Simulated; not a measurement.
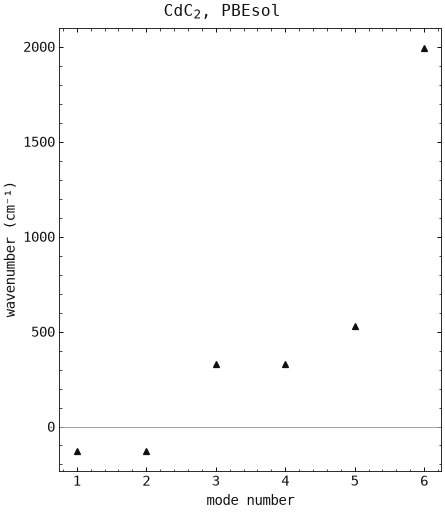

Computed with an electronic-structure code: harmonic phonon frequencies at the zone centre with atoms at rest in the given cell, without the long-range term of polar modes, the three translations left out, imaginary frequencies are negative; plane waves with PAW datasets, Γ-centred k mesh. Level: PBEsol, no spin polarisation.

- wave cutoff: 420 eV
- k mesh: 8×8×8
- occupations: fixed
- pressure: 3 GPa
- phonon method: linear response

The given structure:
```
Cd C
1.0
    -2.00004    2.00004    2.72753
     2.00004   -2.00004    2.72753
     2.00004    2.00004   -2.72753
Cd C
1 2
Direct
  0.00000 0.00000 0.00000
  0.61417 0.61417 0.00000
  0.38583 0.38583 0.00000
```

Zone-centre optical phonon frequencies (the three acoustic modes are left out) for CdC₂, space group I4/mmm (No. 139) (cell built by us, not taken from a database). Imaginary frequencies are drawn as negative.

Two modes are imaginary, the softest at 127.3i cm⁻¹, so the structure is dynamically unstable. The highest mode lies at 1992.7 cm⁻¹ (without the field of polar modes). The optical modes lie at 127.3i (×2), 328.4 (×2), 527.3, 1992.7 cm⁻¹.

Input of the run:
```
crystal:
  lattice:
    - [-2.0000436685, 2.0000436685, 2.7275273229]
    - [2.0000436685, -2.0000436685, 2.7275273229]
    - [2.0000436685, 2.0000436685, -2.7275273229]
  atoms:
    - { symbol: Cd, position: [0.0, 0.0, 0.0] }
    - { symbol: C, position: [0.6141708895, 0.6141708895, 0.0] }
    - { symbol: C, position: [0.3858291105, 0.3858291105, 0.0] }
basis:
  ecutwfc: 420
kpoints:
  mp_grid: { grid: [8, 8, 8] }
hamiltonian:
  xc: pbesol
scf:
  occupations: { method: fixed }
output:
  eigenvalues: true
phonons:
  method: dfpt
  dielectric: true
  rigid_motions: translations
  eigenvectors: true
```

The PBEsol phonon run behind this took 70 s of wall time on one thread (processor not recorded). The program was a development build.
